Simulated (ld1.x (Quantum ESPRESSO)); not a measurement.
**An ultrasoft potential for Te, from input to tests**

Aim: build the potential from the settings below, then test how well it stands in for the atom: other configurations, scattering, ghost states and the plane-wave cutoff that it needs.

Method: ld1.x (Quantum ESPRESSO) 7.5, PBE, scalar-relativistic.

**1. The atom and the settings**

The settings as typed:

| Property | Result |
| --- | --- |
| element | tellurium (Te, Z = 52) |
| type | ultrasoft |
| frozen core | [Kr] 4d10 |
| valence charge | 6 |
| reference configuration | 5s2 5p4 |
| partial waves | 5s (bound): rcut 1.55, rcutus 1.70 bohr; 5s channel at 0.2 Ry: rcut 1.55, rcutus 1.70 bohr; 5p (bound): rcut 2.30, rcutus 2.60 bohr; 5p channel at 1.2 Ry: rcut 2.30, rcutus 2.60 bohr; 5d channel at 0.4 Ry: rcut 2.30, rcutus 2.60 bohr; 5d channel at 2.35 Ry: rcut 2.30, rcutus 2.60 bohr |
| local potential | all-electron potential smoothed inside 1.55 bohr (lloc = -1) |
| core correction | not asked for |
| augmentation charge | PSQ, inside the norm-conserving radii |

The nodes and maxima of the atom's own shells, from an earlier all-electron run, set the scale for the radii.

All-electron outer shells of the reference configuration (PBE, scalar-relativistic, ld1.x):

```tsv
shell	level (eV)	outermost node (bohr)	outermost maximum (bohr)
4p	-114.41	0.38	0.74
4d	-41.65	0.36	0.81
5s	-15.11	0.91	1.80
5p	-5.95	1.00	2.17
```

**2. The generation run**

File Te.in:

```
 &input
   title='Te', zed=52., rel=1, dft='PBE', iswitch=3,
   config='[Kr] 4d10 5s2 5p4 5d-2',
   nld=3, rlderiv=2.85, eminld=-3.0, emaxld=5.0, deld=0.02
 /
 &inputp
   pseudotype=3, tm=.true., lloc=-1, rcloc=1.55,
   nlcc=.false.,
   which_augfun='PSQ', rmatch_augfun_nc=.true.,
   file_pseudopw='Te.UPF', file_wfcaegen='ae.wfc', file_wfcncgen='nc.wfc', file_beta='beta', file_chi='chi', file_wfcusgen='us.wfc'
 /
6
5S  1  0   2.00   0.00  1.55  1.70  0.0
5S  1  0   0.00   0.20  1.55  1.70  0.0
5P  2  1   4.00   0.00  2.30  2.60  0.0
5P  2  1   0.00   1.20  2.30  2.60  0.0
5D  3  2  -2.00   0.40  2.30  2.60  0.0
5D  3  2  -2.00   2.35  2.30  2.60  0.0
 &test
   configts(1)='5s2 5p4'
 /
```

Run with:

```console
$ ld1.x < Te.in > Te.out
```

Output in Te.out (without the banner and most projector matrices):

```text
     Program LD1 v.7.5
     --------------------------- All-electron run ----------------------------

     Te
     scalar relativistic calculation

     atomic number is 52.00
     dft =PBE   lsd =0 sic =0 latt =0  beta=0.20 tr2=1.0E-14
     Exchange-correlation= PBE
                           (   1   4   3   4   0   0   0)
     mesh =1245 r(mesh) =  99.36066 a.u. xmin = -7.00 dx = 0.01250
     1 Ry =  13.60569312 eV, c = 137.03599908

     n l     nl                  e(Ry)          e(Ha)          e(eV)
     1 0     1S 1( 2.00)     -2324.7109     -1162.3555    -31629.3034
     2 0     2S 1( 2.00)      -356.4935      -178.2468     -4850.3414
     2 1     2P 1( 6.00)      -320.0125      -160.0062     -4353.9918
     3 0     3S 1( 2.00)       -70.9437       -35.4718      -965.2379
     3 1     3P 1( 6.00)       -59.0864       -29.5432      -803.9118
     4 0     4S 1( 2.00)       -12.0823        -6.0411      -164.3877
     4 1     4P 1( 6.00)        -8.4089        -4.2045      -114.4091
     3 2     3D 1(10.00)       -41.1631       -20.5816      -560.0531
     4 2     4D 1(10.00)        -3.0615        -1.5307       -41.6533
     5 0     5S 1( 2.00)        -1.1104        -0.5552       -15.1083
     5 1     5P 1( 4.00)        -0.4375        -0.2188        -5.9531

     final scf error:  2.9E-15 reached in  25 iterations

     Etot =  -13588.969734 Ry,   -6794.484867 Ha, -184887.352059 eV

     Ekin =   14238.138353 Ry,    7119.069177 Ha,  193719.741078 eV
     Encl =  -32872.472217 Ry,  -16436.236108 Ha, -447252.769178 eV
     Eh   =    5396.402958 Ry,    2698.201479 Ha,   73421.802621 eV
     Exc  =    -351.038829 Ry,    -175.519414 Ha,   -4776.126579 eV

     normalization and overlap integrals

     s(1S/1S) =  1.000000  <r> =   0.0278  <r2> =    0.0010  r(max) =   0.0178
     s(2S/2S) =  1.000000  <r> =   0.1198  <r2> =    0.0169  r(max) =   0.1014
     s(2P/2P) =  1.000000  <r> =   0.1048  <r2> =    0.0134  r(max) =   0.0810
     s(3S/3S) =  1.000000  <r> =   0.3221  <r2> =    0.1186  r(max) =   0.2934
     s(3P/3P) =  1.000000  <r> =   0.3202  <r2> =    0.1189  r(max) =   0.2861
     s(4S/4S) =  1.000000  <r> =   0.7646  <r2> =    0.6608  r(max) =   0.7038
     s(4P/4P) =  1.000000  <r> =   0.8211  <r2> =    0.7688  r(max) =   0.7399
     s(3D/3D) =  1.000000  <r> =   0.2968  <r2> =    0.1043  r(max) =   0.2372
     s(4D/4D) =  1.000000  <r> =   0.9718  <r2> =    1.1108  r(max) =   0.8076
     s(5S/5S) =  1.000000  <r> =   2.0856  <r2> =    4.9430  r(max) =   1.7972
     s(5P/5P) =  1.000000  <r> =   2.6718  <r2> =    8.2888  r(max) =   2.1679

     ------------------------ End of All-electron run ------------------------

     --------------------- Generating US pseudopotential ---------------------

      Generating local potential from pseudized AE potential:
      Matching radius rcloc =   1.5500

      Local pseudo, rcloc= 1.566 Estimated cut-off energy=    10.18 Ry
      Wfc-us  5S rcutus= 1.688  Estimated cut-off energy=    15.14 Ry
      Wfc-us  5S rcutus= 1.688  Estimated cut-off energy=    16.84 Ry
      Wfc-us  5P rcutus= 2.582  Estimated cut-off energy=    11.62 Ry
      Wfc-us  5P rcutus= 2.582  Estimated cut-off energy=    17.78 Ry
      Wfc-us  5D rcutus= 2.582  Estimated cut-off energy=    16.05 Ry
      Wfc-us  5D rcutus= 2.582  Estimated cut-off energy=    19.97 Ry

     Q pseudized with Bessel functions
     Expected ecutrho=     103.2392 due to l1=  0   l2=  2

     ------------------- End of pseudopotential generation -------------------

     [... the all-electron block is printed once more ...]


     Computing logarithmic derivative in   2.83637
     Computing logarithmic derivative in   2.83637
     Computing the partial wave expansion
     R is outside the sphere for l=    0 j= 0.00
     R is outside the sphere for l=    0 j= 0.00
     R is outside the sphere for l=    1 j= 0.00
     R is outside the sphere for l=    1 j= 0.00
     R is outside the sphere for l=    2 j= 0.00
     R is outside the sphere for l=    2 j= 0.00

     ---------------------- Testing the pseudopotential ----------------------

     Te
     scalar relativistic calculation

     atomic number is 52.00   valence charge is  6.00
     dft =PBE   lsd =0 sic =0 latt =0  beta=0.20 tr2=1.0E-14
     mesh =1245 r(mesh) =  99.36066 xmin = -7.00 dx = 0.01250

     n l     nl             e AE (Ry)        e PS (Ry)    De AE-PS (Ry)
     1 0     5S   1( 2.00)       -1.11044       -1.11044        0.00001
     2 1     5P   1( 4.00)       -0.43754       -0.43755        0.00000

     eps = 5.3E-16  iter =  4

     Etot =  -13588.969734 Ry,   -6794.484867 Ha, -184887.352059 eV
     Etotps =   -16.143023 Ry,      -8.071512 Ha,    -219.637023 eV

     Ekin =       5.430740 Ry,       2.715370 Ha,      73.888983 eV
     Encl =     -35.974587 Ry,     -17.987294 Ha,    -489.459197 eV
     Ehrt =      13.161995 Ry,       6.580998 Ha,     179.078070 eV
     Ecxc =      -3.407686 Ry,      -1.703843 Ha,     -46.363932 eV
     Epseu=       4.646515 Ry,       2.323257 Ha,      63.219053 eV

     ---------------------- End of pseudopotential test ----------------------
```

Run time: 1.5 s. Hardware: 1 thread of Neoverse-V1, shared host. This counts the later configuration tests of the new file too.

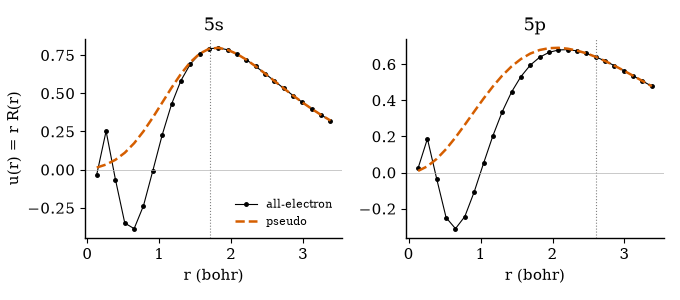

All-electron and pseudo partial waves (5s, 5p), with the matching radii dotted. The curves join 26 sampled radii, too few to resolve the innermost nodes.

**3. Transferability test**

File Te.test.in:

```
 &input
   title='Te', zed=52., rel=1, dft='PBE', iswitch=2,
   config='[Kr] 4d10 5s2 5p4 5d-2'
 /
 &test
   file_pseudo='Te.UPF', nconf=8,
   configts(1)='5s2 5p4',
   configts(2)='5s2 5p3',
   configts(3)='5s2 5p2',
   configts(4)='5s2 5p1',
   configts(5)='5s1 5p4',
   configts(6)='5s1 5p5',
   configts(7)='5s2 5p0',
   configts(8)='5s2 5p4.3'
 /
```

Run with:

```console
$ ld1.x < Te.test.in > Te.test.out
```

Te.test.out, the pseudopotential blocks:

```text
     ---------------------- Testing the pseudopotential ----------------------

     Te
     scalar relativistic calculation

     atomic number is 52.00   valence charge is  6.00
     dft =PBE   lsd =0 sic =0 latt =0  beta=0.20 tr2=1.0E-14
     mesh =1245 r(mesh) =  99.36066 xmin = -7.00 dx = 0.01250

     n l     nl             e AE (Ry)        e PS (Ry)    De AE-PS (Ry)
     1 0     5S   1( 2.00)       -1.11044       -1.11044        0.00001
     2 1     5P   1( 4.00)       -0.43754       -0.43755        0.00000

     eps = 5.3E-16  iter =  4

     Etot =  -13588.969734 Ry,   -6794.484867 Ha, -184887.352059 eV
     Etotps =   -16.143023 Ry,      -8.071512 Ha,    -219.637023 eV

     Ekin =       5.430740 Ry,       2.715370 Ha,      73.888983 eV
     Encl =     -35.974587 Ry,     -17.987294 Ha,    -489.459197 eV
     Ehrt =      13.161995 Ry,       6.580998 Ha,     179.078070 eV
     Ecxc =      -3.407686 Ry,      -1.703843 Ha,     -46.363932 eV
     Epseu=       4.646515 Ry,       2.323257 Ha,      63.219053 eV

     ---------------------- End of pseudopotential test ----------------------

     ---------------------- Testing the pseudopotential ----------------------

     Te
     [...]
     n l     nl             e AE (Ry)        e PS (Ry)    De AE-PS (Ry)
     1 0     5S   1( 2.00)       -1.72300       -1.72385        0.00085
     2 1     5P   1( 3.00)       -1.00564       -1.00697        0.00132

     eps = 7.6E-15  iter = 24

     Etot =  -13588.254684 Ry,   -6794.127342 Ha, -184877.623306 eV
     Etotps =   -15.427137 Ry,      -7.713569 Ha,    -209.896895 eV
     dEtot_ae =       0.715050 Ry
     dEtot_ps =       0.715886 Ry,   Delta E=      -0.000836 Ry

     [...]
     ---------------------- End of pseudopotential test ----------------------

     ---------------------- Testing the pseudopotential ----------------------

     Te
     [...]
     n l     nl             e AE (Ry)        e PS (Ry)    De AE-PS (Ry)
     1 0     5S   1( 2.00)       -2.40445       -2.40754        0.00309
     2 1     5P   1( 2.00)       -1.63930       -1.64299        0.00370

     eps = 5.4E-15  iter = 15

     Etot =  -13586.937253 Ry,   -6793.468626 Ha, -184859.698745 eV
     Etotps =   -14.106968 Ry,      -7.053484 Ha,    -191.935074 eV
     dEtot_ae =       2.032481 Ry
     dEtot_ps =       2.036056 Ry,   Delta E=      -0.003575 Ry

     [...]
     ---------------------- End of pseudopotential test ----------------------

     ---------------------- Testing the pseudopotential ----------------------

     Te
     [...]
     n l     nl             e AE (Ry)        e PS (Ry)    De AE-PS (Ry)
     1 0     5S   1( 2.00)       -3.13782       -3.14269        0.00487
     2 1     5P   1( 1.00)       -2.32305       -2.32723        0.00418

     eps = 5.9E-15  iter = 14

     Etot =  -13584.960316 Ry,   -6792.480158 Ha, -184832.801151 eV
     Etotps =   -12.125002 Ry,      -6.062501 Ha,    -164.969059 eV
     dEtot_ae =       4.009418 Ry
     dEtot_ps =       4.018021 Ry,   Delta E=      -0.008603 Ry

     [...]
     ---------------------- End of pseudopotential test ----------------------

     ---------------------- Testing the pseudopotential ----------------------

     Te
     [...]
     n l     nl             e AE (Ry)        e PS (Ry)    De AE-PS (Ry)
     1 0     5S   1( 1.00)       -1.78038       -1.77892       -0.00146
     2 1     5P   1( 4.00)       -1.05093       -1.05183        0.00090

     eps = 6.4E-15  iter = 14

     Etot =  -13587.531278 Ry,   -6793.765639 Ha, -184867.780870 eV
     Etotps =   -14.704193 Ry,      -7.352097 Ha,    -200.060744 eV
     dEtot_ae =       1.438456 Ry
     dEtot_ps =       1.438830 Ry,   Delta E=      -0.000374 Ry

     [...]
     ---------------------- End of pseudopotential test ----------------------

     ---------------------- Testing the pseudopotential ----------------------

     Te
     [...]
     n l     nl             e AE (Ry)        e PS (Ry)    De AE-PS (Ry)
     1 0     5S   1( 1.00)       -1.16552       -1.16321       -0.00231
     2 1     5P   1( 5.00)       -0.47804       -0.47765       -0.00039

     eps = 7.8E-15  iter = 20

     Etot =  -13588.289507 Ry,   -6794.144754 Ha, -184878.097105 eV
     Etotps =   -15.462715 Ry,      -7.731357 Ha,    -210.380952 eV
     dEtot_ae =       0.680227 Ry
     dEtot_ps =       0.680309 Ry,   Delta E=      -0.000082 Ry

     [...]
     ---------------------- End of pseudopotential test ----------------------
```

2 tests gave no usable energy difference (5s2 5p0; 5s2 5p4.3); the test run stopped with "negative rho".

Excitation and ionisation energies from 5s2 5p4, with the error of the potential.

| valence configuration | charge | ΔE all-electron (eV) | error AE − PS (meV) |
| --- | --- | --- | --- |
| 5s2 5p3 | +1 | 9.729 | -11 |
| 5s2 5p2 | +2 | 27.653 | -49 |
| 5s2 5p1 | +3 | 54.551 | -117 |
| 5s1 5p4 | +1 | 19.571 | -5.1 |
| 5s1 5p5 | 0 | 9.255 | -1.1 |

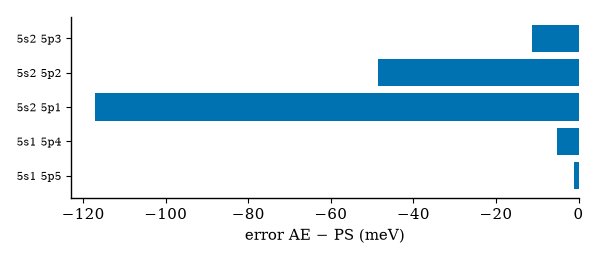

Error of the potential in each test configuration.

**4. Does it scatter like the atom?**

Taken from the files of the generation run. The phase is arctan(r·u′/u) with u = r·R, unwrapped, with energies in Ry. A pole is an energy at which the radial function vanishes at the test radius. The pseudo phase is shifted by a multiple of π to meet the all-electron one at the reference energy. Levels narrower than the energy grid can be missing from the poles. The last column is the largest difference on the grid between −1 and +1 Ry.

| channel | radius (bohr) | reference (Ry) | poles AE | poles PS | window around the reference with phases within 0.05 rad (Ry) | largest difference near zero (rad) |
| --- | --- | --- | --- | --- | --- | --- |
| s | 2.84 | -1.11 | -0.47 | -0.47 | the whole range | 0.000 |
| p | 2.84 | -0.44 | 0.69 | 0.69, 3.78 | below 2.9 | 0.001 |
| d | 2.84 | 0.40 | 2.69 | 2.69 | -3.0 to 4.3 | 0.002 |

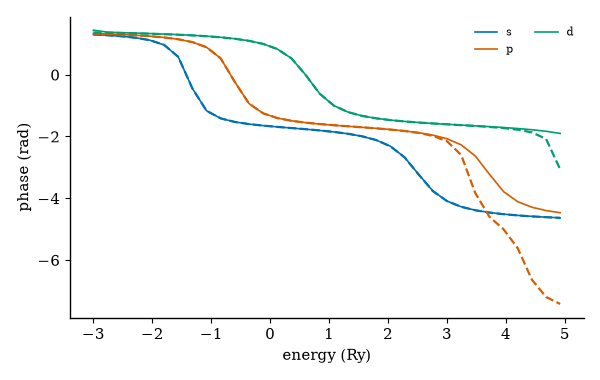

All-electron (solid) and pseudo (dashed) phases against energy.

**5. Cutoff and ghost test in a Bessel basis**

This step uses the generator's waves and projectors in a separate script. Basis: spherical Bessel functions vanishing at 20 bohr, q² up to the cutoff; potential fixed at the reference.

All-electron valence levels (Ry): 5s -1.1104, 5p -0.4375. The lowest levels of each channel (Ry) by cutoff; the last column sums, over occupied levels, occupation times the distance from the level at 400 Ry. A positive value at high cutoff is not a bound level.

```
cutoff (Ry)     s #1     s #2     p #1    d #1    f #1  Σ f·Δε (mRy)
          8  -1.1417  -0.0557  -0.4360  0.0563  0.1128          68.7
         10  -1.1567  -0.5843  -0.4371  0.0563  0.1128          94.1
         15  -2.8989  -1.1090  -0.4375  0.0563  0.1128           3.0
         18  -4.0518  -1.1095  -0.4375  0.0563  0.1128           2.1
         21  -4.5658  -1.1097  -0.4375  0.0563  0.1128           1.7
         25  -4.9275  -1.1100  -0.4376  0.0563  0.1128           1.0
         30  -5.2644  -1.1103  -0.4376  0.0563  0.1128           0.4
         35  -5.4370  -1.1104  -0.4376  0.0563  0.1128           0.2
         40  -5.5146  -1.1104  -0.4376  0.0563  0.1128           0.2
        400  -5.5602  -1.1105  -0.4376  0.0563  0.1128           0.0
```

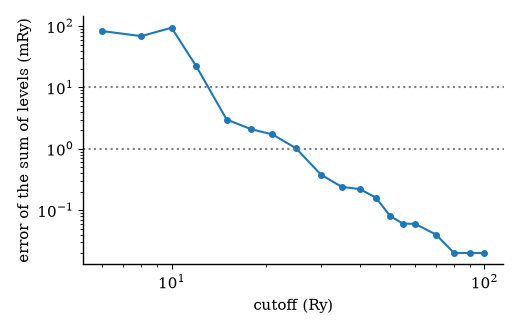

Occupation-weighted error of the valence levels against the cutoff; the dotted lines mark 10 and 1 mRy.

The sum stays within 10 mRy from 15 Ry and within 1 mRy from 30 Ry. The sum leaves out empty levels, which can need more. Ghost test: ghost state, bound below the all-electron valence or empty levels of the same l: s at -75.7 eV.

**6. Summary of results**

| quantity | value |
| --- | --- |
| cutoffs for 10 and 1 mRy, occupied levels | 15 Ry and 30 Ry |
| bound ghosts | s at -75.65 eV |
| largest test error (AE − PS) | -117 meV, for 5s2 5p1 (2 tests unsolved) |
| largest phase difference near zero energy, channels read | 0.002 rad |
| lowest eigenvalue of the overlap (Bessel basis) | 0.383 (p) |
| density cutoff estimated by the generator | 103 Ry |

It has a bound ghost (s), a state that the atom doesn't have, and that rules the file out. The worst unpolarised test, 5s2 5p1, is off by 117 meV on 54.6 eV; by total energies transferability rates as fair for so large an energy. That test lies far up in energy; among those under 40 eV, nearer to bonding, the largest error is 49 meV. The test run broke off, so later configurations gave nothing; the verdict rests on few tests. The potential is soft on the atom at that tolerance: the looser tolerance needs 15 Ry. The slowest occupied level is 5s: taken alone it needs 18 Ry to come within 1 mRy, against 10 Ry for 5p. Near zero energy the phases of the channels with partial waves agree within 0.002 rad. All of this concerns the isolated atom, not yet a solid.
